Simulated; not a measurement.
```xyz
7
charge -1, multiplicity 1
C    -0.7913    0.5337   -0.9182
Al   -0.1805    0.0476    0.7321
S     1.7516   -1.1084    1.1109
H    -1.7230    1.0864   -1.0527
H    -0.2933    0.3196   -1.8648
H    -0.8330    0.3137    2.1842
H     2.0695   -1.1927   -0.1915
```

What structure does this define?

It has 7 atoms: 1 carbon, 4 hydrogen, 1 aluminium and 1 sulfur (CH₄AlS⁻). This geometry has Cs symmetry. All atoms lie on one plane. Coordination: 1 C trigonal planar; 1 Al trigonal planar; 1 S bent.

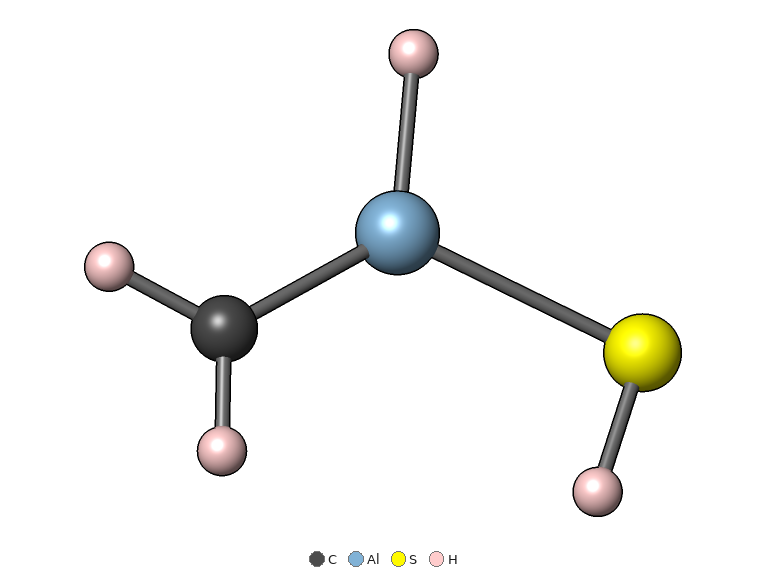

The picture comes from a calculation with the program.

The wB97M-V/def2-TZVPPD run behind this (7 atoms in its input) took 10 s of wall time on 2 threads of Arm Neoverse V2. The host was shared, so the time is rough. The program was a development build.
